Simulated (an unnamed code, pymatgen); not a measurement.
# VRuC₂: calculated diffraction lines

```cif
data_sample
_cell_length_a 2.98697
_cell_length_b 2.98697
_cell_length_c 4.27085
_cell_angle_alpha 90.0000
_cell_angle_beta 90.0000
_cell_angle_gamma 90.0000
_space_group_name_H-M_alt 'P4/mmm'
_space_group_IT_number 123
loop_
_space_group_symop_operation_xyz
  'x,y,z'
  '-x,-y,-z'
  '-y,x,z'
  'y,-x,-z'
  '-x,-y,z'
  'x,y,-z'
  'y,-x,z'
  '-y,x,-z'
  'x,-y,-z'
  '-x,y,z'
  '-y,-x,-z'
  'y,x,z'
  '-x,y,-z'
  'x,-y,z'
  'y,x,-z'
  '-y,-x,z'
loop_
_atom_site_label
_atom_site_type_symbol
_atom_site_fract_x
_atom_site_fract_y
_atom_site_fract_z
_atom_site_occupancy
  Ru1 Ru 0.000000 0.000000 0.000000 1
  V1 V 0.500000 0.500000 0.500000 1
  C1 C 0.500000 0.500000 0.000000 1
  C2 C 0.000000 0.000000 0.500000 1
```

A made-up structure: cell and coordinates come from a PBE relaxation of a made-up starting structure.

Q: Which lines appear with X-rays of λ = 0.8266 Å between 0° and 65°, and how strong are they (the 25 strongest lines; isotropic B of 0.42 Å² (Ru), 0.51 Å² (V) and 0.79 Å² (C))?

```tsv
2θ (°)	d (Å)	I	hkl
11.107	4.2709	16.0	001
15.907	2.9870	13.5	100
19.442	2.4477	100.0	101
22.319	2.1354	28.4	002
22.569	2.1121	54.9	110
25.219	1.8932	8.1	111
27.527	1.7372	6.4	102
31.951	1.5017	35.3	112
32.131	1.4935	17.3	200
34.095	1.4098	3.4	201
36.046	1.3358	2.8	210
37.520	1.2851	13.4	103
37.832	1.2749	26.0	211
39.474	1.2239	16.4	202
42.809	1.1325	3.1	212
45.547	1.0677	2.4	004
46.079	1.0561	4.5	220
50.210	0.9741	8.6	213
50.458	0.9697	4.2	301
51.410	0.9529	5.8	114
51.775	0.9466	5.6	222
51.896	0.9446	5.6	310
56.828	0.8686	3.9	204
57.169	0.8638	7.5	312
61.087	0.8133	3.9	321
```

The strongest lines are 101 at 19.44°, 110 at 22.57° and 112 at 31.95°. Calculated with pymatgen: kinematic powder X-ray diffraction, neutral independent atoms without anomalous dispersion, Lorentz-polarisation factor of an unpolarised beam without monochromator.

Intensity goes as |F|² × multiplicity × Lorentz-polarisation factor, with F = Σ f exp(−B s²) × Σ exp 2πi(hx + ky + lz) over the elements, s = sin θ/λ (f in electrons):

| hkl | s (Å⁻¹) | Ru: f·T × phase sum | V: f·T × phase sum | C: f·T × phase sum | abs F | m | LP | I |
| --- | --- | --- | --- | --- | --- | --- | --- | --- |
| 101 | 0.204 | 34.14 × (1.00) | 16.51 × (1.00) | 3.39 × (-2.00) | 43.9 | 8 | 67.2 | 100.0 |
| 202 | 0.409 | 23.93 × (1.00) | 10.51 × (1.00) | 1.68 × (2.00) | 37.8 | 8 | 14.9 | 16.4 |
| 100 | 0.167 | 36.37 × (1.00) | 17.83 × (-1.00) | 3.95 × (0.00) | 18.5 | 4 | 101.5 | 13.5 |

For 101, |F| is 76 % of what all atoms in phase would give; for 100 it is 30 %.

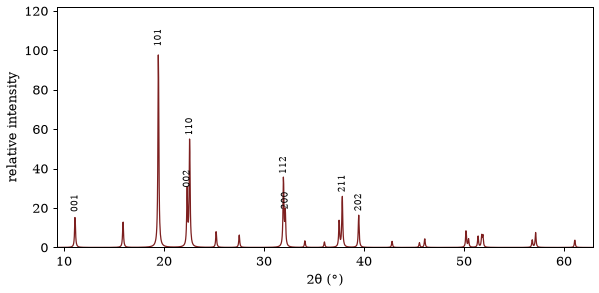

The lines, drawn with a common width; the strongest carry their indices.

Give the powder pattern for neutrons of λ = 2.41 Å, 2θ from 10° to 90° (lines of intensity 0.1 or more; no thermal factor).

```csv
2θ (°),d (Å),I,hkl
32.777,4.2709,24.2,001
47.584,2.9870,24.8,100
58.983,2.4477,28.1,101
68.706,2.1354,50.8,002
69.573,2.1121,100.0,110
79.059,1.8932,23.6,111
87.842,1.7372,21.3,102
```

The strongest lines are 110 at 69.57°, 002 at 68.71° and 101 at 58.98°. These are simulated lines (pymatgen; kinematic powder neutron diffraction, constant wavelength, bound coherent scattering lengths of natural elements, Lorentz factor 1/(sin² θ cos θ), nuclear scattering alone).

Intensity goes as |F|² × multiplicity × Lorentz factor, with F = Σ b exp(−B s²) × Σ exp 2πi(hx + ky + lz) over the elements, s = sin θ/λ (b in fm):

| hkl | s (Å⁻¹) | Ru: b·T × phase sum | V: b·T × phase sum | C: b·T × phase sum | abs F | m | L | I |
| --- | --- | --- | --- | --- | --- | --- | --- | --- |
| 110 | 0.237 | 7.03 × (1.00) | -0.38 × (1.00) | 6.65 × (2.00) | 19.9 | 4 | 3.7 | 100.0 |
| 101 | 0.204 | 7.03 × (1.00) | -0.38 × (1.00) | 6.65 × (-2.00) | 6.6 | 8 | 4.7 | 28.1 |
| 001 | 0.117 | 7.03 × (1.00) | -0.38 × (-1.00) | 6.65 × (0.00) | 7.4 | 2 | 13.1 | 24.2 |

For 110, |F| is 96 % of what all atoms in phase would give; for 101 it is 32 %.

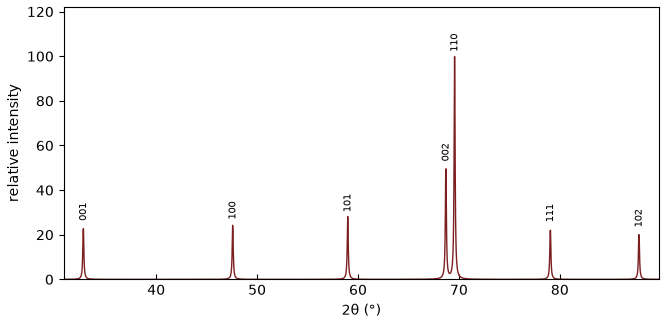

The lines, drawn with a common width; the strongest carry their indices.

Scattering powers: Ru Z = 44, b = 7.03 fm, V Z = 23, b = -0.3824 fm and C Z = 6, b = 6.646 fm. V scatters neutrons with a negative length.

Measured cost of the runs behind these results (VRuC2), all on 4 threads of Arm Neoverse V2, shared host:

| program | run | level | atoms | k-mesh | cutoff | wall time |
| --- | --- | --- | --- | --- | --- | --- |
| pymatgen | X-ray powder pattern | – | – | – | – | 1.1 s |
| pymatgen | neutron powder pattern | – | – | – | – | 1.1 s |
| unnamed code | cell relaxation | PBE, spin-polarised | 4 | 9×9×7 | 420 eV | 13 s |

[Logs are printed without paths, hosts, clocks, repeated set-up lines and the standing remarks that a program may print on its own settings, such as how far it seeks lower states.]

[A formula made up here can match a known compound.]
